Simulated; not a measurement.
# A series of single points on FrBr

System: FrBr (2 atoms in the cell).
Method: DFT PBE, scalar-relativistic, plane waves, PAW, no spin polarisation.

The 6 runs differ only in the geometry, by an even scaling of the cell at fixed fractional positions. The structure was built on a prototype by a generator; it need not be a known phase.

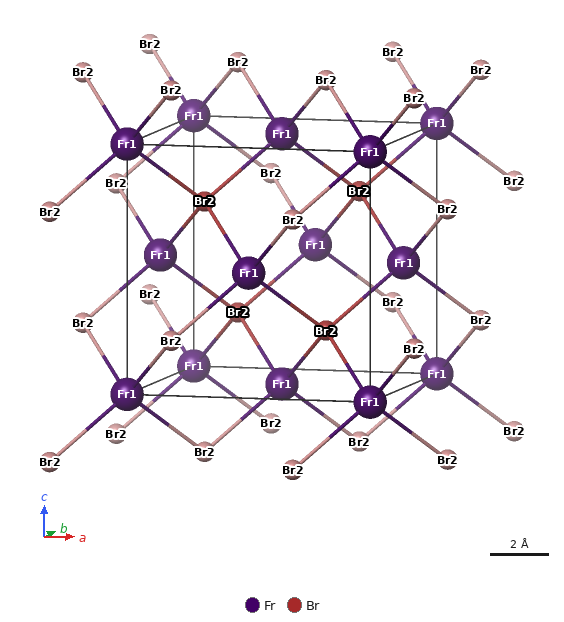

Figure 1. The structure of run 4 (ball-and-stick view of the cell 4 times as large as that of the calculation, set on its symmetry axes, seen slightly off an axis; neighbours outside the cell are drawn fainter; atoms are numbered from 1 in the order of the input).

**Input of run 4**
```yaml
crystal:
  lattice:
    - [0.0, 4.3487230097, 4.3487230097]
    - [4.3487230097, 0.0, 4.3487230097]
    - [4.3487230097, 4.3487230097, 0.0]
  atoms:
    - { symbol: Fr, position: [0.0, 0.0, 0.0] }
    - { symbol: Br, position: [0.25, 0.25, 0.25] }
basis:
  ecutwfc: 600
  ecutrho_ratio: 5
kpoints:
  mp_grid: { grid: [4, 4, 4] }
hamiltonian:
  xc: pbe
scf:
  occupations: { method: gaussian, width: 0.05 }
output:
  forces: true
  stress: true
  eigenvalues: true
```

Command:
```bash
dft run input.yaml --threads 2 --pin off --max-ram 3072MiB --backend cpu --events-out ev --progress --plain --runs-dir out
```

Lattice vectors (Å) and fractional positions of run 4:
```
   0.000000    4.348723    4.348723
   4.348723    0.000000    4.348723
   4.348723    4.348723    0.000000
Fr  0.000000  0.000000  0.000000
Br  0.250000  0.250000  0.250000
```

Run 3 differs from it as follows:
```diff
-    - [0.0, 4.3487230097, 4.3487230097]
-    - [4.3487230097, 0.0, 4.3487230097]
-    - [4.3487230097, 4.3487230097, 0.0]
+    - [0.0, 4.2750015981, 4.2750015981]
+    - [4.2750015981, 0.0, 4.2750015981]
+    - [4.2750015981, 4.2750015981, 0.0]
```

**Results, with one run withheld**

```csv
run,volume per atom (Å³),"free energy per atom, from the lowest run given (meV)",pressure (GPa),gap on the mesh (eV)
1,72.944,0.00,0.00,3.63
2,74.222,0.43,−0.11,3.61
3,78.128,?,?,?
4,82.240,19.30,−0.59,3.51
5,86.569,37.51,−0.75,3.45
6,87.009,39.58,−0.76,3.44
```

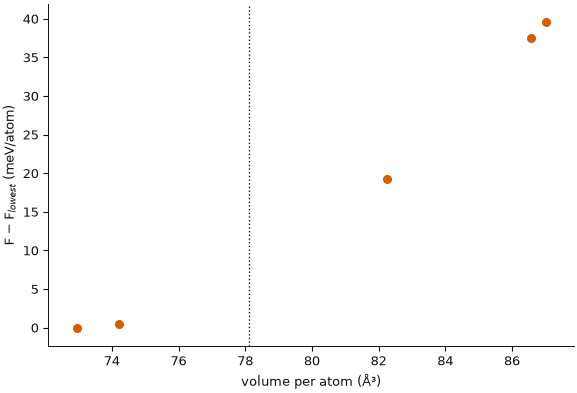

Figure 2. Free energy per atom of the runs given; the dotted line marks run 3.

Estimate the energy of run 3 from the others.

A cubic polynomial in V^(−2/3) (the Birch–Murnaghan form), fitted to the 5 runs given, misses them by under 0.01 meV per atom. With x = V^(−2/3) − 0.05376 Å⁻², it reads F = 12.418 − 6975.7 x + 9.4837e+05 x² + 8.8368e+06 x³ (meV per atom). At run 3 it gives 6.61 meV per atom, and the run itself gives 6.61. The slope of the fit gives a pressure −dF/dV of −0.38 GPa there, and the run prints −0.38 GPa. The fit has its minimum at 72.972 Å³ per atom, where V d²F/dV² gives 6.66 GPa: the bulk modulus at this level, since symmetry fixes the shape and the positions. The gap on the mesh goes, without turning, from 3.63 eV in run 1 to 3.44 eV in run 6; run 3 has 3.56 eV. These are gaps of this functional on this mesh, which can miss the band edges; they aren't the measured gap.

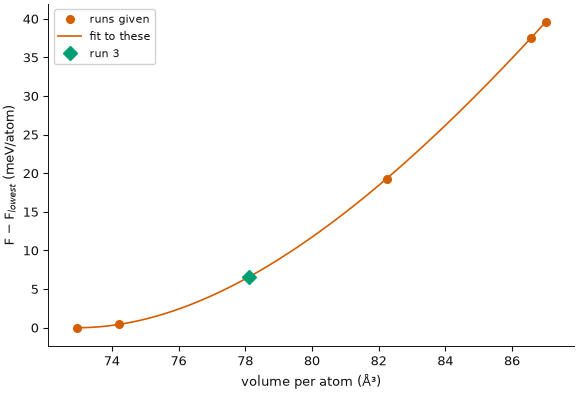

Figure 3. The fit and the withheld run.

**Output, shortened to warnings, some set-up lines, iterations and results (run 3)**
```
Basis set: ecut = 600 eV, 5161 PW (Γ), exchange–correlation on 120×120×120 points (8 copies of the dense FFT grid, shifted against one another)
Symmetry: 24 space group operations
k-points: 8 of 64 (time reversal used)
Initial density: superposition of atomic densities (chi_scale 0.1, normalization cell, long waves kept (reshape's long-wave potential 0.00 eV rms))
[...]
SCF iter   1: F=—  HF=-17501.841543 eV  |F-HF|=—  |Δ(HF+E_count)|=         —  Δρ=2.83e-2  dr2=2.96e0  ethr=3.10e-3  ⟨swp⟩=6.4  Hψ=784  notcnv=0
SCF iter   2: F=—  HF=-17500.669381 eV  |F-HF|=—  |Δ(HF+E_count)|=    1.17e0  Δρ=7.84e-3  dr2=1.89e-1  ethr=3.10e-3  ⟨swp⟩=3.6  Hψ=375  notcnv=0
SCF iter   3: F=—  HF=-17500.622512 eV  |F-HF|=—  |Δ(HF+E_count)|=   4.69e-2  Δρ=2.99e-3  dr2=1.80e-2  ethr=7.26e-4  ⟨swp⟩=2.0  Hψ=224  notcnv=0
SCF iter   4: F=—  HF=-17500.624718 eV  |F-HF|=—  |Δ(HF+E_count)|=   2.21e-3  Δρ=8.64e-4  dr2=1.50e-3  ethr=6.91e-5  ⟨swp⟩=3.1  Hψ=336  notcnv=0
SCF iter   5: F=—  HF=-17500.624842 eV  |F-HF|=—  |Δ(HF+E_count)|=   1.25e-4  Δρ=1.82e-4  dr2=2.96e-5  ethr=5.77e-6  ⟨swp⟩=2.0  Hψ=215  notcnv=0
SCF iter   6: F=—  HF=-17500.624803 eV  |F-HF|=—  |Δ(HF+E_count)|=   3.92e-5  Δρ=1.79e-5  dr2=4.52e-7  ethr=1.14e-7  ⟨swp⟩=2.0  Hψ=202  notcnv=0
SCF iter   7: F=-17500.624803 eV  HF=-17500.624803 eV  |F-HF|=4.99e-9  |Δ(HF+E_count)|=   2.06e-7  Δρ=1.60e-6  dr2=2.88e-9  ethr=3.85e-10  ⟨swp⟩=8.0  Hψ=815  notcnv=0
SCF 1 converged in 7 iterations: F = -17500.624803 eV  dr2 = 2.88e-9
SCF converged after 7 iterations
Free energy (F): -17500.624803 eV
Harris-Foulkes:  -17500.624803 eV  (|F-HF|=4.99e-9)
Internal energy: -17500.624803 eV  (E = F + TS)
E sigma→0 (E₀):  -17500.624803 eV
Fermi energy:    1.464506 eV
--- Per-component energies (eV) ---
  E_band       = -617.757537
  E_kinetic    = 391.302233
  E_local      = -3774.070049  (includes V_loc(G=0)·N_el)
  E_nonlocal   = 431.656688
  E_hartree    = 1512.822196
  E_xc         = -849.678122
  E_vxc        = -272.036401  (∫ρ·V_xc dr)
  E_paw        = -13450.084376  (= ΣΔE_a)
  E_vpaw       = -420.254750  (= ΣTr[D̂ρ^β])
  E_aug_tail   = 0.000189  (compensation charges beyond the density's cutoff)
  E_ewald      = -1762.573562
  E_smearing   = -0.000000  (= −TS)
  E_closure    = 0.000000  (closes the sum)
  Σ components = -17500.624803   (vs F -17500.624803, Δ=0.00e0)
--- Forces (eV/Å), atoms counted from 1 ---
  atom   1  Fr     0.00000000    -0.00000000     0.00000000
  atom   2  Br    -0.00000000     0.00000000     0.00000000
  max |Σ_I F_I| component: 2.31e-17 eV/Å
--- Stress (GPa, compression-positive) ---
       -0.383947      -0.000000      -0.000000
       -0.000000      -0.383947       0.000000
       -0.000000       0.000000      -0.383947
  P = ⅓ Tr σ = -0.3839 GPa (-3.839 kbar)
```

Notes: Spin–orbit coupling is left out, which matters for Fr.

Timing: 6 timed runs behind this (PBE single point; inputs of 2 atoms) needed 1.8 to 2.4 s of wall time each (median 2.2 s), on 2 threads of Arm Neoverse V2. The hosts were shared with other jobs. The program was a development build.
